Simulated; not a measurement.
# CH₇BGeO₂: two torsions, part 2 of 2

Aim: map the energy of CH₇BGeO₂, SMILES [CH3][GeH]([OH])[BH]O over two coordinates, and find its wells, ridges and stiffness.

RKS PBE0-D4/def2-SVP. The steps go on from the part before.

## (5) Grid point (45°, −135°)

Input file input.yaml:

```yaml
crystal:
  periodic: [false, false, false]
  atoms:
    - { symbol: C, position_ang: [-1.089363, -0.496072, 1.192926] }
    - { symbol: Ge, position_ang: [0.590627, 0.149391, 0.440667] }
    - { symbol: O, position_ang: [1.65475, -1.301724, 0.48876] }
    - { symbol: B, position_ang: [0.415149, 0.783746, -1.53944] }
    - { symbol: O, position_ang: [-0.774293, 0.898938, -2.161514] }
    - { symbol: H, position_ang: [-1.545901, -1.24992, 0.534023] }
    - { symbol: H, position_ang: [-1.80276, 0.328745, 1.343811] }
    - { symbol: H, position_ang: [-0.900715, -0.96771, 2.168234] }
    - { symbol: H, position_ang: [1.194812, 1.231195, 1.375766] }
    - { symbol: H, position_ang: [2.533814, -1.093211, 0.821636] }
    - { symbol: H, position_ang: [1.382388, 1.048845, -2.222078] }
    - { symbol: H, position_ang: [-1.45504, 1.331962, -1.633962] }
basis:
  gaussian: { orbitals: def2-SVP }
hamiltonian:
  xc: pbe0
  dispersion: d4
output:
  forces: true
```

Launch:

```bash
$ dft run input.yaml --threads 1 --pin off --max-ram 2560MiB --backend cpu --events-out ev --progress --plain --runs-dir out
```

Log, shortened:

```text
Warning: RAYON_NUM_THREADS=1 ignored (pool sized by the plan → 1); use --threads N
[...]
Functional definition: PBE0
[...]
1227 factors; integrals over basis functions are off by at most 1.1e-3 eV
[...]
mean field -62415.53130531 eV, -2293.7284687036 hartree, gradient 2.5e-5 eV, S^2 0.000000; 0 other end points of the search recorded, 0 dependent functions left out
[...]
reference -62415.53133452 eV, -2293.7284697768 hartree; 33, 33 occupied and 90, 90 virtual orbitals, 1227 factors
Total energy: -62415.72033253 eV, -2293.7354153259 hartree
Atom 0 at    -1.089363    -0.496072     1.192926 Å, force    -0.056024     0.023000     0.059925 eV/Å
Atom 1 at     0.590627     0.149391     0.440667 Å, force    -0.105136     0.060644     0.109241 eV/Å
Atom 2 at     1.654750    -1.301724     0.488760 Å, force     0.115436     0.078935     0.013480 eV/Å
Atom 3 at     0.415149     0.783746    -1.539440 Å, force     0.283421     0.033906     0.071903 eV/Å
Atom 4 at    -0.774293     0.898938    -2.161514 Å, force    -0.125230     0.963614    -0.308172 eV/Å
Atom 5 at    -1.545901    -1.249920     0.534023 Å, force     0.009457     0.045020    -0.023642 eV/Å
Atom 6 at    -1.802760     0.328745     1.343811 Å, force    -0.038582    -0.011971    -0.023772 eV/Å
Atom 7 at    -0.900715    -0.967710     2.168234 Å, force     0.015528     0.010060     0.002426 eV/Å
Atom 8 at     1.194812     1.231195     1.375766 Å, force     0.049438    -0.011641     0.063149 eV/Å
Atom 9 at     2.533814    -1.093211     0.821636 Å, force    -0.017697    -0.031422    -0.070254 eV/Å
Atom 10 at     1.382388     1.048845    -2.222078 Å, force     0.157290    -0.406434    -0.060606 eV/Å
Atom 11 at    -1.455040     1.331962    -1.633962 Å, force    -0.287900    -0.753710     0.166322 eV/Å
Dipole moment:    -0.220950     0.391458     0.203040 e Å
```

Run time: 7.9 s. Hardware: 1 thread of Arm Neoverse V1, shared host; peak memory 0.27 GiB.

Energy on the map's scale: 34 kJ/mol.

## (6) Point (0°, −180°)

input.yaml, as its differences from that of step 5:

```diff
@@ -12,5 +12,5 @@
     - { symbol: H, position_ang: [1.194812, 1.231195, 1.375766] }
-    - { symbol: H, position_ang: [2.533814, -1.093211, 0.821636] }
+    - { symbol: H, position_ang: [2.532437, -1.116854, 0.13872] }
     - { symbol: H, position_ang: [1.382388, 1.048845, -2.222078] }
-    - { symbol: H, position_ang: [-1.45504, 1.331962, -1.633962] }
+    - { symbol: H, position_ang: [-1.530934, 0.663398, -1.612649] }
 basis:
```

Launch:

```bash
$ dft run input.yaml --threads 1 --pin off --max-ram 2560MiB --backend cpu --events-out ev --progress --plain --runs-dir out
```

Log, shortened:

```text
Warning: RAYON_NUM_THREADS=1 ignored (pool sized by the plan → 1); use --threads N
[...]
[... 1 set-up line as earlier in the session ...]
[...]
1227 factors; integrals over basis functions are off by at most 1.1e-3 eV
[...]
mean field -62415.88457293 eV, -2293.7414510493 hartree, gradient 1.4e-5 eV, S^2 0.000000; 0 other end points of the search recorded, 0 dependent functions left out
[...]
reference -62415.88460205 eV, -2293.7414521193 hartree; 33, 33 occupied and 90, 90 virtual orbitals, 1227 factors
Total energy: -62416.07459459 eV, -2293.7484342164 hartree
Atom 0 at    -1.089363    -0.496072     1.192926 Å, force     0.000686    -0.006797     0.002131 eV/Å
Atom 1 at     0.590627     0.149391     0.440667 Å, force    -0.002209    -0.000697    -0.008804 eV/Å
Atom 2 at     1.654750    -1.301724     0.488760 Å, force     0.004562     0.008167     0.022035 eV/Å
Atom 3 at     0.415149     0.783746    -1.539440 Å, force     0.010010    -0.001553    -0.002456 eV/Å
Atom 4 at    -0.774293     0.898938    -2.161514 Å, force    -0.005362    -0.026299    -0.006565 eV/Å
Atom 5 at    -1.545901    -1.249920     0.534023 Å, force    -0.003101    -0.000219     0.000732 eV/Å
Atom 6 at    -1.802760     0.328745     1.343811 Å, force     0.000841    -0.000082    -0.005285 eV/Å
Atom 7 at    -0.900715    -0.967710     2.168234 Å, force     0.001510    -0.000923    -0.001912 eV/Å
Atom 8 at     1.194812     1.231195     1.375766 Å, force     0.003821     0.003805     0.005187 eV/Å
Atom 9 at     2.532437    -1.116854     0.138720 Å, force    -0.007105    -0.009649    -0.015358 eV/Å
Atom 10 at     1.382388     1.048845    -2.222078 Å, force    -0.003351     0.013320     0.006365 eV/Å
Atom 11 at    -1.530934     0.663398    -1.612649 Å, force    -0.000302     0.020926     0.003930 eV/Å
Dipole moment:    -0.251297     0.164880     0.016517 e Å
```

Wall time 7.7 s (1 thread of Arm Neoverse V1, shared host); peak memory 0.27 GiB.

Energy on the map's scale: 0.14 kJ/mol.

## (7) Energy over the grid

64 points were computed. Energies in kJ/mol, from the relaxed molecule at the same level:

```tsv
dihedral C1–Ge2–O3–H10 (°) ↓, dihedral Ge2–B4–O5–H12 (°) →	−180	−135	−90	−45	0	45	90	135
135	3	33	73	36	2	33	73	36
90	8	38	79	42	8	38	78	41
45	9	39	80	44	10	40	79	43
0	7	37	77	41	8	39	77	40
−45	4	34	73	36	5	36	75	37
−90	4	34	72	36	4	36	75	37
−135	3	32	71	36	3	34	74	37
−180	1	30	69	33	0	31	71	34
```

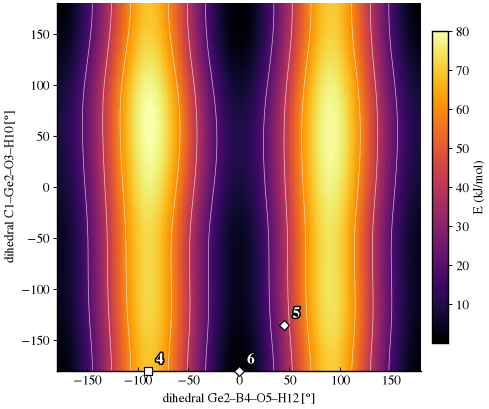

The map; numbers mark the steps of this session that print a point's run. The picture shows a smooth colour map. Between grid points the surface is interpolated.

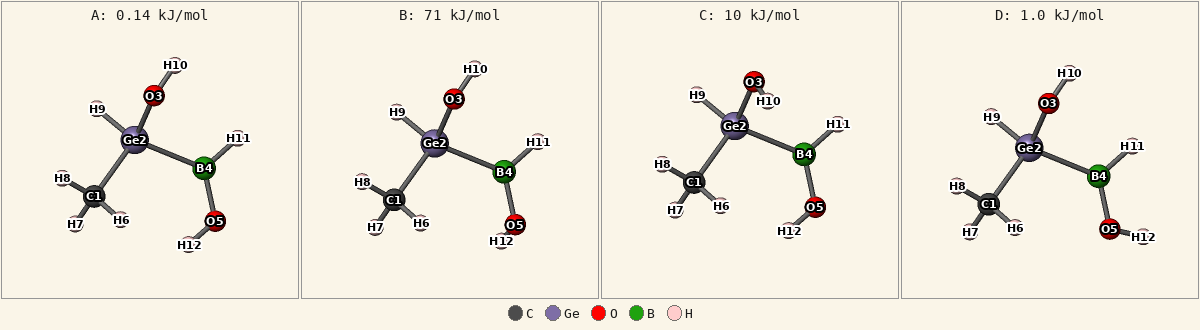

Structures on the grid, at one scale: A at (0°, −180°); B at (90°, −180°); C at (0°, 45°); D at (−180°, −180°).

The largest force on an atom (eV/Å) at each point:

| dihedral C1–Ge2–O3–H10 (°) ↓, dihedral Ge2–B4–O5–H12 (°) → | −180 | −135 | −90 | −45 | 0 | 45 | 90 | 135 |
| --- | --- | --- | --- | --- | --- | --- | --- | --- |
| 135 | 0.51 | 1.34 | 0.89 | 1.01 | 0.12 | 1.03 | 0.88 | 1.41 |
| 90 | 0.55 | 1.38 | 0.95 | 1.04 | 0.28 | 1.02 | 0.91 | 1.42 |
| 45 | 0.55 | 1.41 | 1.00 | 1.05 | 0.35 | 1.02 | 0.95 | 1.44 |
| 0 | 0.58 | 1.40 | 0.96 | 0.97 | 0.25 | 1.01 | 0.95 | 1.47 |
| −45 | 0.62 | 1.38 | 0.87 | 0.90 | 0.29 | 1.02 | 0.93 | 1.49 |
| −90 | 0.58 | 1.37 | 0.88 | 0.92 | 0.29 | 1.02 | 0.92 | 1.47 |
| −135 | 0.54 | 1.37 | 0.93 | 0.99 | 0.15 | 1.02 | 0.92 | 1.43 |
| −180 | 0.52 | 1.35 | 0.92 | 1.01 | 0.03 | 1.02 | 0.90 | 1.41 |

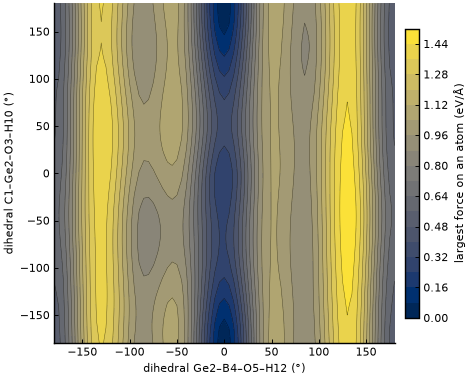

The largest force on an atom over the grid. Drawn: filled contours. Between grid points the surface is interpolated.

On the same grid, dipole moment (D):

| dihedral C1–Ge2–O3–H10 (°) ↓, dihedral Ge2–B4–O5–H12 (°) → | −180 | −135 | −90 | −45 | 0 | 45 | 90 | 135 |
| --- | --- | --- | --- | --- | --- | --- | --- | --- |
| 135 | 3.49 | 3.23 | 2.63 | 2.03 | 1.91 | 2.33 | 2.99 | 3.44 |
| 90 | 3.46 | 3.39 | 3.05 | 2.67 | 2.53 | 2.66 | 3.01 | 3.35 |
| 45 | 3.03 | 3.11 | 3.12 | 3.09 | 3.09 | 3.04 | 3.02 | 3.03 |
| 0 | 2.49 | 2.60 | 2.88 | 3.18 | 3.35 | 3.28 | 3.05 | 2.73 |
| −45 | 1.91 | 1.76 | 2.10 | 2.66 | 3.05 | 3.11 | 2.93 | 2.47 |
| −90 | 1.80 | 1.10 | 1.06 | 1.81 | 2.45 | 2.76 | 2.84 | 2.51 |
| −135 | 2.31 | 1.57 | 0.78 | 1.02 | 1.78 | 2.37 | 2.80 | 2.81 |
| −180 | 2.99 | 2.49 | 1.72 | 1.14 | 1.45 | 2.13 | 2.83 | 3.16 |

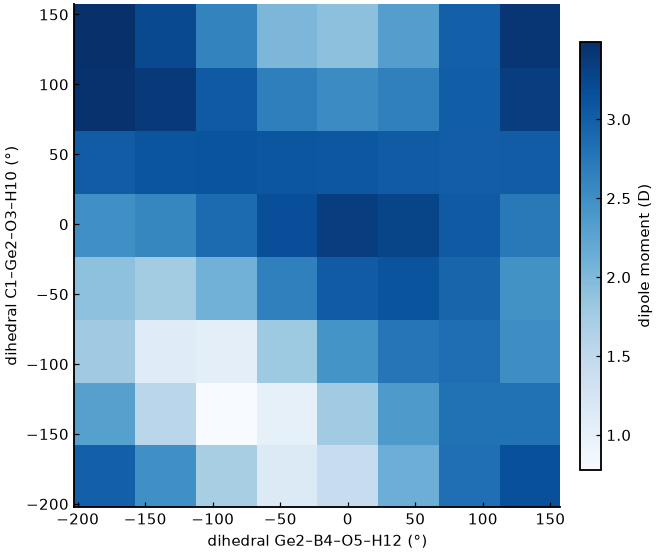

The dipole moment over the grid. In the figure: one coloured cell a grid point.

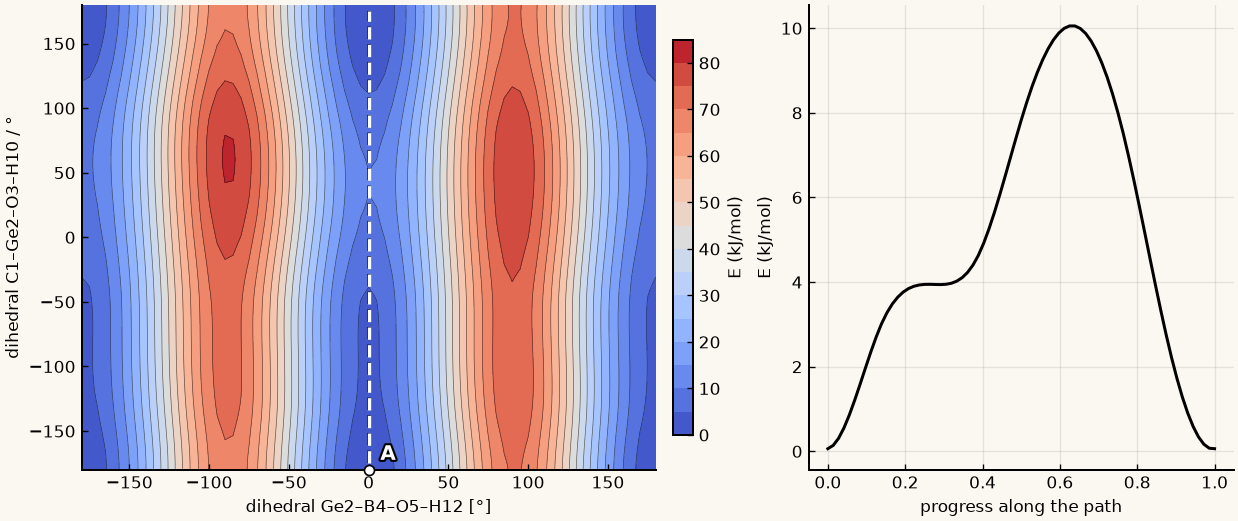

The easiest path on the interpolated surface, from A. The picture shows filled contours, a line along the lowest path, the energy along the path at the right.

## (8) Summary of results

The summary covers parts 1 to 2.

| quantity | value |
| --- | --- |
| lowest point | (0°, −180°), 0.14 kJ/mol |
| highest computed point | (−90°, 45°), 80 kJ/mol above the lowest |
| largest force on an atom (eV/Å) | 0.03 at (0°, −180°) to 1.49 at (135°, −45°); 0.03 at the lowest point |
| dipole moment (D) | 0.78 at (−90°, −135°) to 3.49 at (−180°, 135°); 1.45 at the lowest point |
| time for the whole task | 13 min on 1 thread, shared host |

In words: The lowest computed point is at (0°, −180°), 0.14 kJ/mol from the relaxed molecule at the same level. A higher local minimum lies near (−180°, −180°) (0.8 kJ/mol above the lowest at that grid point). The highest computed point, (−90°, 45°), lies 80 kJ/mol above the lowest. On the interpolated surface the easiest way out of the lowest well to its copy in the next cell or period passes a barrier of about 10 kJ/mol. Round the minimum the two coordinates are nearly uncoupled.
